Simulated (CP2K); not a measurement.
# Methanol monohydrate: bond lengths

Methanol monohydrate (CH₆O₂), its geometry optimised with PBE in CP2K. Hydrogen atoms carry no label.

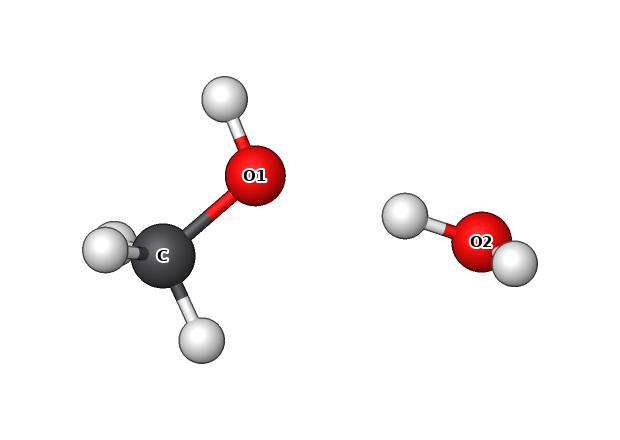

| bond | length (Å) |
| --- | --- |
| C–O1 | 1.442 |

Cost of the run (CP2K, relaxation, PBE, CH6O2, 9 atoms, basis TZV2P-MOLOPT): 3.6 min of wall time on 2 threads of Arm Neoverse V2, shared host.
